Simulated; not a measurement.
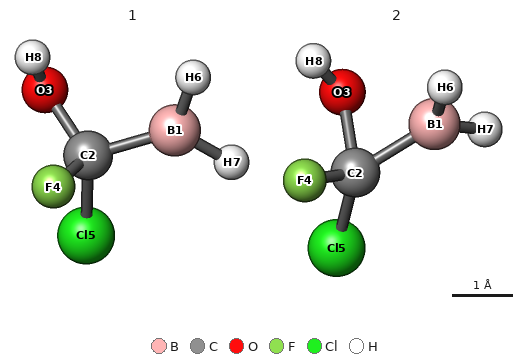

Two geometries of CH$_{3}$BClFO (coarse preliminary run), drawn at one scale. One is the start of a relaxation, the other its converged end. A ball-and-stick model, seen at a tilt.

Computed with RKS PBE-D4/def2-SVP. Settings: force threshold 0.03 eV/Å; at most 200 steps.

Q: Which one is relaxed?

A: Structure 2 is the relaxed one. The start comes from a force field. H7 moves most after the best rigid fit: 0.67 Å. Largest moves by element: H 0.67 Å, O 0.56 Å, Cl 0.33 Å, C 0.31 Å, F 0.24 Å, B 0.14 Å. Some distances before and after: B1–O3 2.417 → 1.790 Å, C2–F4 1.436 → 1.353 Å, C2–O3 1.416 → 1.496 Å, C2–Cl5 1.796 → 1.762 Å. Among the angles between lasting bonds that change: B1–C2–O3 109.9° → 71.8°, B1–C2–Cl5 110.1° → 125.2°, B1–C2–F4 108.9° → 121.5°. Among other motions, groups turn about C2–O3 by about 25°. The energy falls by 0.325 eV in 17 accepted moves (18 points after the start). The largest force component goes from 1.7 to 0.0045 eV/Å. The line search rejected the trial step at point 8 of the run, counted from 0.

Cost: a run of the calculation behind this (8 atoms in its input) took 39 s on 2 threads of Arm Neoverse V1. Command: `dft run in.yaml --threads 2 --pin off --events-out ev --progress --plain --max-ram 4352MiB`. The host was shared, and the program was a development build.
